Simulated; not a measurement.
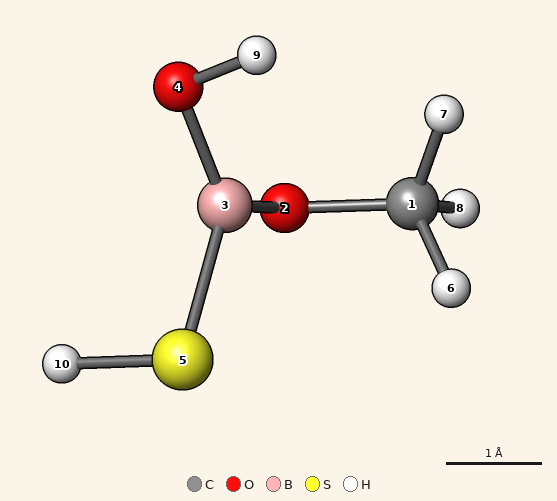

This is the input geometry for a relaxation of CH5BO2S (coarse preliminary run). A ball-and-stick model, seen at a tilt.

The start comes from a force field.

Theory: RKS PBE-D4/def2-SVP.

The input:
```yaml
crystal:
  periodic: [false, false, false]
  atoms:
    - {symbol: C, position_ang: [-1.003400, -1.020800, -0.493000]}
    - {symbol: O, position_ang: [0.276100, -1.007500, -0.050200]}
    - {symbol: B, position_ang: [0.633000, 0.357700, 0.346900]}
    - {symbol: O, position_ang: [0.550100, 0.795500, 1.740500]}
    - {symbol: S, position_ang: [1.478000, 1.512600, -0.896000]}
    - {symbol: H, position_ang: [-1.167600, -0.303200, -1.399400]}
    - {symbol: H, position_ang: [-1.729600, -0.668600, 0.307200]}
    - {symbol: H, position_ang: [-1.298400, -1.984900, -0.822400]}
    - {symbol: H, position_ang: [-0.419500, 1.216100, 1.799100]}
    - {symbol: H, position_ang: [2.764500, 1.052000, -0.529800]}
basis:
  gaussian: {orbitals: def2-SVP}
hamiltonian: {xc: pbe, dispersion: d4}
relax: {f_tol: 0.03, max_steps: 200}
```

Predict the outcome.

Answer. The atom that moves furthest after the best rigid fit is H9 (1.88 Å). By element the largest moves are H 1.88 Å, O 1.07 Å, S 0.59 Å, B 0.41 Å, C 0.27 Å. Among the contacts that change: O2–B3 1.466 → 1.363 Å, B3–O4 1.463 → 1.370 Å, O4–H9 1.059 → 0.970 Å, C1–O2 1.354 → 1.414 Å. Among the angles between lasting bonds that change: C1–O2–B3 109.1° → 123.1°, B3–O4–H9 102.9° → 113.6°, O4–B3–S5 117.9° → 124.9°. Among other motions, groups turn about B3–O4 by about 90°, O2–B3 by about 90°, B3–S5 by about 85°. Over 23 accepted moves (26 points after the start) the energy falls by 1.950 eV. Largest force component: 3 eV/Å at the start, 0.011 eV/Å at the end. The line search rejected the trial steps at points 17, 19, 21 of the run, counted from 0. The forces were under the threshold at step 15 (counted from 0), but the run went on from there.

The structure at the end:

```xyz
10

C    -1.0986   -1.0648   -0.7416
O    -0.5733   -0.6768    0.5122
B     0.3733    0.2940    0.6536
O     0.7828    0.5600    1.9337
S     1.0103    1.1512   -0.8656
H    -0.3008   -1.4119   -1.4366
H    -1.6482   -0.2314   -1.2342
H    -1.8069   -1.9012   -0.5780
H     1.4547    1.2572    1.9900
H     1.8899    1.9726   -0.2307
```

The end point in the same view:

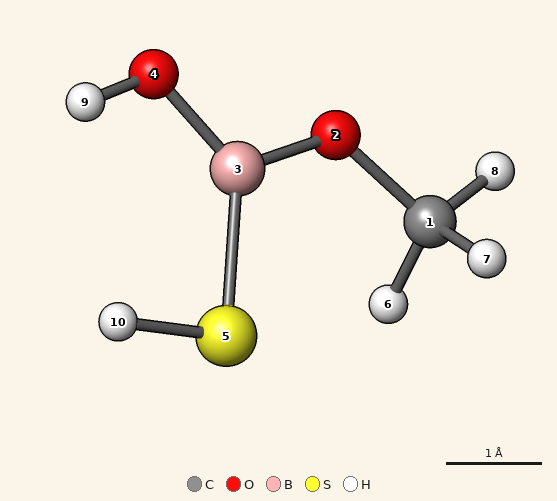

Time and hardware: a run of the calculation behind this (10 atoms in its input) took 10 s on 4 threads of AMD EPYC 9R45. Command: `dft run in.yaml --threads 4 --pin off --events-out ev --progress --plain --max-ram 10444MiB`. The host was shared with other jobs. The program was a development build.
